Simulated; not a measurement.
```sh
dft run in.yaml --threads 2 --pin off --events-out ev --progress --plain --max-ram 4352MiB
```

```yaml
crystal:
  periodic: [false, false, false]
  atoms:
    - {symbol: C, position_ang: [-0.844378, -0.789175, -0.190432]}
    - {symbol: Si, position_ang: [-0.708595, -0.857939, 1.554483]}
    - {symbol: Si, position_ang: [0.453693, 0.394821, -0.268026]}
    - {symbol: F, position_ang: [0.155171, 1.935290, -0.564445]}
    - {symbol: H, position_ang: [-1.500197, -1.275955, -0.895195]}
    - {symbol: H, position_ang: [0.673826, 0.300579, 1.311438]}
    - {symbol: H, position_ang: [1.792582, 0.145862, -0.837669]}
basis:
  gaussian: {orbitals: def2-TZVPP}
correlation: {method: ccsd_t}
```

What structure does this define?

Formula CH3FSi2. This geometry has C1 symmetry.

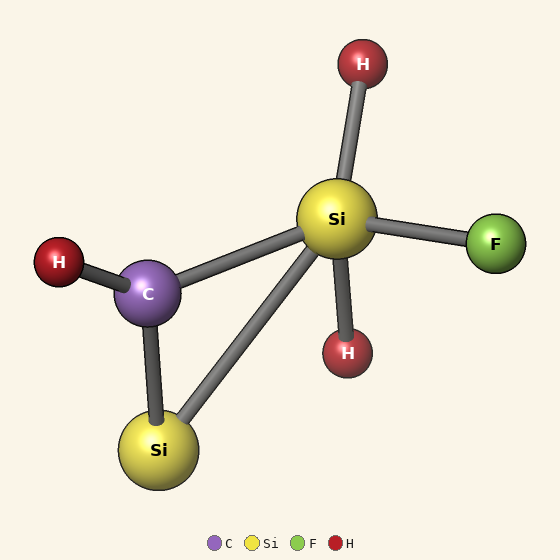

Timing: the CCSD(T)/def2-TZVPP run behind this (7 atoms in its input) took 25 s of wall time on 2 threads of Intel Xeon Platinum 8488C. The host was shared, so the time is rough. The program was a development build.
